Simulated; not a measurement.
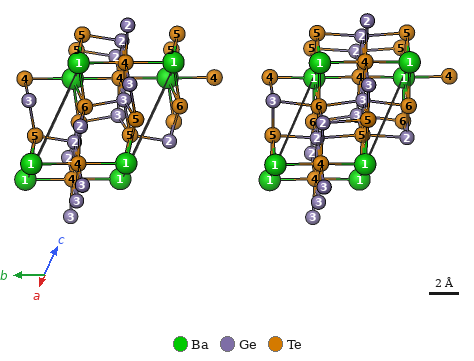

Two geometries of a crystal of BaGe2Te3 (built on the NaPr2Se3-71 type type), drawn at one scale. One is the start of a relaxation, the other its converged end. The picture is a ball-and-stick view of the cell of the calculation, reduced to other axes, seen from a free direction. Lengths and directions refer to the drawn axes.

Method: DFT, PBEsol, plane waves, PAW. Settings: plane-wave cutoff 420 eV; k-point mesh 6 × 6 × 6; occupations fermi dirac; smearing width 0.05 eV; no spin polarisation; cell and atoms relaxed; force threshold 0.01 eV/Å; at most 120 steps.

**Which one is relaxed?**

The left one is the relaxed one. Case: shaken. The atom that moves furthest relative to the cell is Te6 (0.40 Å roughly along [1 −3 0]). Largest moves by element: Te 0.40 Å, Ge 0.32 Å, Ba 0.15 Å. Cell: a 4.357 → 4.389 Å (+0.7 %), b 6.258 → 6.616 Å (+5.7 %), c 7.720 → 7.741 Å (+0.3 %), α 113.7° → 115.2°, β 105.7° → 106.5°, γ 90.4° → 90.0°. Volume +4.9 %. Among the contacts that change: Ge2–Te5 3.168 → 3.913 Å, Ge3–Te6 3.193 → 3.916 Å, Ge3–Te6 (another image) 3.127 → 2.768 Å, Ge2–Te5 (another image) 3.106 → 2.770 Å. Among the angles between lasting bonds that change: Te5–Ba1–Te6 177.8° → 161.2°, Ge2–Te6–Ge3 93.0° → 107.5°, Ge2–Te5–Ge3 94.6° → 107.5°. Within 0.06 Å the space group is P1 at the start and Imm2 at the end; at a tighter tolerance small leftover displacements or strains of the cell lower it. The energy falls by 66.6 meV per atom in 8 accepted moves (9 points after the start). Largest force component: 0.88 eV/Å at the start, 0.0039 eV/Å at the end. The pressure goes from 1.86 to 0.00 GPa. The SCF was repeated once at an unchanged geometry on a basis and grid sized afresh for the cell, which shifted the energy by 0.2 meV per atom at most.

Time and hardware: the PBEsol relaxation behind this (6 atoms in its input) took 5.5 min of wall time on 2 threads of Arm Neoverse V2, with a peak memory of 1 GiB. The command was `dft run input.yaml --threads 2 --pin off --max-ram 2211MiB --backend cpu --events-out ev --progress --plain --runs-dir out`. The host was shared with other jobs. The program was a development build.
